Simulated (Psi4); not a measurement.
# TlI (SMILES [I][Tl]) at M06-L/def2-TZVPP (core potential)

Aim: the vertical ionisation energy of TlI at M06-L/def2-TZVPP (core potential), from 2 runs. 

Program for the calculation: Psi4 1.11.

4 further runs of the same task are left out: 4 that didn't finish.

**1. Starting point**

TlI: 2 atoms, total charge 0, spin state singlet. As SMILES, `[I][Tl]`. Geometry: relaxed at PBE0-D4/def2-TZVP.

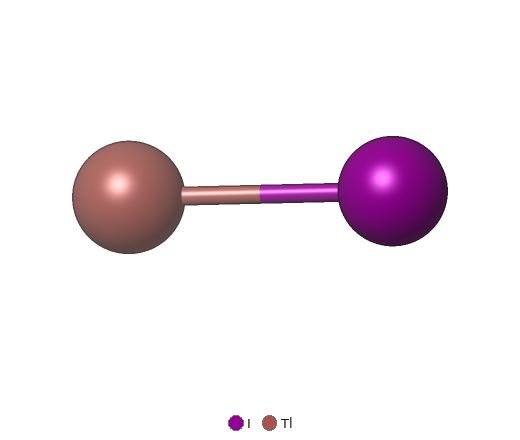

The structure, seen from a chosen angle (iodine purple, thallium brown).

**2. Energy and forces at M06-L/def2-TZVPP (core potential)**

Input file job.dat:

```
memory 2.2 GB

molecule m {
  0 1
  I
  Tl 1 r2

  r2 = 2.84086
  symmetry c1
}

set globals {
  basis def2-TZVPP
  puream true
  e_convergence 1e-09
  d_convergence 1e-08
  scf_type pk
  dft_radial_points 99
  dft_spherical_points 590
}

e, wfn = gradient('m06-l', return_wfn=True)
oeprop(wfn, 'LOWDIN_CHARGES', 'MULLIKEN_CHARGES', 'MAYER_INDICES')
print_variables()
```

Started as:

```sh
$ psi4 job.dat job.out -n 1
```

job.out:

```text
[...]
    !!!  WARNING: ECP capability is in beta. Please check occupations closely.  !!!
[...]
  Running in c1 symmetry.
[...]
  Nuclear repulsion =   97.793638405887648
[...]
  Multiplicity = 1
[...]
  Nalpha       = 23
  Nbeta        = 23
[...]
    Number of basis functions: 100
[...]
   @RKS iter   1:  -470.18878720509781   -2.72433e+00   9.77974e-03 DIIS/ADIIS
[...]
   @RKS iter  15:  -470.58787016474395   -1.30740e-12   6.13834e-09 DIIS
[...]
    Orbital Energies [Eh]
    ---------------------
    Doubly Occupied:
       1A     -6.715525     2A     -4.932456     3A     -4.746576
       4A     -4.743888     5A     -4.743888     6A     -2.931757
       7A     -2.931757     8A     -2.925583     9A     -1.820574
      10A     -1.819767    11A     -1.819767    12A     -1.817606
      13A     -1.817605    14A     -0.625754    15A     -0.614654
      16A     -0.614654    17A     -0.609744    18A     -0.609744
      19A     -0.585495    20A     -0.371465    21A     -0.217479
      22A     -0.215241    23A     -0.215241
[...]
  @RKS Final Energy:  -470.58787016474395
   => Energetics <=
    Nuclear Repulsion Energy =             97.7936384058876484
    One-Electron Energy =               -1015.7109372626864570
    Two-Electron Energy =                 484.8349074954589923
    DFT Exchange-Correlation Energy =     -37.5054788034041948
    Empirical Dispersion Energy =           0.0000000000000000
    VV10 Nonlocal Energy =                  0.0000000000000000
    Total Energy =                       -470.5878701647439470
[...]
 Multipole Moments:
 ------------------------------------------------------------------------------------
     Multipole            Electronic (a.u.)      Nuclear  (a.u.)        Total (a.u.)
 ------------------------------------------------------------------------------------
 L = 1.  Multiply by 2.5417464519 to convert [e a0] to [Debye]
 Dipole X            :         -0.0000000            0.0000000           -0.0000000
 Dipole Y            :          0.0000000            0.0000000            0.0000000
 Dipole Z            :         41.4528177          -39.7825265            1.6702911
 Magnitude           :                                                    1.6702911
[...]
  -Total Gradient:
     Atom            X                  Y                   Z
    ------   -----------------  -----------------  -----------------
       1       -0.000000000051     0.000000000001     0.005856389025
       2        0.000000000037    -0.000000000001    -0.004849884153
[...]
  Mulliken Charges: (a.u.)
   Center  Symbol    Alpha    Beta     Spin     Total
       1     I    12.71815 12.71815  0.00000 -0.43630
       2    TL    10.28185 10.28185  0.00000  0.43630
   Total alpha = 23.00000, Total beta = 23.00000, Total charge =  0.00000
  Lowdin Charges: (a.u.)
   Center  Symbol    Alpha    Beta     Spin     Total
       1     I    12.54664 12.54664  0.00000 -0.09329
       2    TL    10.45336 10.45336  0.00000  0.09329
  Total alpha = 23.00000, Total beta = 23.00000, Total charge =  0.00000
[...]
```

It took 32 s on 1 thread of Intel Xeon Platinum 8259CL at 2.50GHz (Skylake/Cascade Lake), shared host; peak memory 0.98 GiB.

**3. The doublet cation**

Input file itl.py:

```python
import psi4

psi4.set_memory(2200000000)
psi4.set_num_threads(1)
psi4.set_output_file('run.log', False)

geom = psi4.geometry("""
1 2
I
Tl 1 2.84086
symmetry c1
""")

psi4.set_options({
    'basis': 'def2-TZVPP',
    'reference': 'uks',
    'puream': True,
    'e_convergence': 1e-09,
    'd_convergence': 1e-08,
    'scf_type': 'pk',
    'dft_radial_points': 99,
    'dft_spherical_points': 590,
    'maxiter': 100,
})

e_tot, wfn = psi4.gradient('m06-l', return_wfn=True)
psi4.oeprop(wfn, 'QUADRUPOLE', 'MAYER_INDICES', 'MULLIKEN_CHARGES', title='M06-L')
print('gradient / Eh bohr^-1')
print(e_tot.np.round(6))
print(f'energy = {wfn.energy():.10f} Eh')
```

Started as:

```sh
$ python itl.py
```

run.log, shortened:

```text
[...]
    !!!  WARNING: ECP capability is in beta. Please check occupations closely.  !!!
[...]
  Running in c1 symmetry.
[...]
  Nuclear repulsion =   97.793638405887648
[...]
  Multiplicity = 2
[...]
  Nalpha       = 23
  Nbeta        = 22
[...]
    Number of basis functions: 100
[...]
   @UKS iter   1:  -470.02353874186588   -2.55909e+00   8.34909e-03 ADIIS/DIIS
[...]
   @UKS iter  19:  -470.27051863671204   -1.94973e-11   7.30731e-09 DIIS
[...]
   @S^2 Observed:                7.542980895E-01
[...]
  @UKS Final Energy:  -470.27051863671204
   => Energetics <=
    Nuclear Repulsion Energy =             97.7936384058876484
    One-Electron Energy =               -1004.8111633979553972
    Two-Electron Energy =                 474.0261199428436498
    DFT Exchange-Correlation Energy =     -37.2791135874879984
    Empirical Dispersion Energy =           0.0000000000000000
    VV10 Nonlocal Energy =                  0.0000000000000000
    Total Energy =                       -470.2705186367120405
[...]
  -Total Gradient:
     Atom            X                  Y                   Z
    ------   -----------------  -----------------  -----------------
       1        0.000000006086    -0.000000000352     0.009456780465
       2       -0.000000000334     0.000000000028    -0.009520169996
[...]
 Multipole Moments:
 ------------------------------------------------------------------------------------
     Multipole            Electronic (a.u.)      Nuclear  (a.u.)        Total (a.u.)
 ------------------------------------------------------------------------------------
 L = 1.  Multiply by 2.5417464519 to convert [e a0] to [Debye]
 Dipole X            :         -0.0000023            0.0000000           -0.0000023
 Dipole Y            :          0.0000001            0.0000000            0.0000001
 Dipole Z            :         40.7112838          -39.7825265            0.9287572
 Magnitude           :                                                    0.9287572
 L = 2.  Multiply by 1.3450342976 to convert [e a0^2] to [Debye ang]
 Quadrupole XX       :        -34.9207763            0.0000000          -34.9207763
 Quadrupole XY       :         -0.0000000            0.0000000           -0.0000000
[...]
  Mulliken Charges: (a.u.)
   Center  Symbol    Alpha    Beta     Spin     Total
[...]
```

The script printed:

```text
gradient / Eh bohr^-1
[[ 0.       -0.        0.009457]
 [-0.        0.       -0.00952 ]]
energy = -470.2705186367 Eh
```

Run time: 41 s. Hardware: 1 thread of Intel Xeon Platinum 8259CL at 2.50GHz (Skylake/Cascade Lake), shared host; peak memory 0.99 GiB.

**4. What came out**

Level: M06-L/def2-TZVPP (core potential).

| quantity | value |
| --- | --- |
| singlet TlI: total energy | -470.58787 Eh |
| singlet TlI: dipole moment | 4.25 D |
| singlet TlI: HOMO energy | -5.86 eV |
| singlet TlI: LUMO energy | -2.16 eV |
| singlet TlI: HOMO–LUMO gap | 3.70 eV |
| singlet TlI: largest force on an atom | 0.301 eV/Å |
| doublet cation: total energy | -470.27052 Eh |
| doublet cation: HOMO energy (highest over α and β) | -11.70 eV |
| doublet cation: LUMO energy (lowest over α and β) | -11.41 eV |
| doublet cation: ⟨S²⟩ | 0.754 |
| doublet cation: largest force on an atom | 0.490 eV/Å |
| vertical ionisation energy (to the doublet cation) | 8.636 eV |

The vertical ionisation energy comes to 8.64 eV (199 kcal/mol). The largest force (singlet TlI) is 0.30 eV/Å: the shape isn't a stationary point for this species at this level. The negative HOMO energy of the first species, 5.86 eV, lies 2.78 eV below that difference.
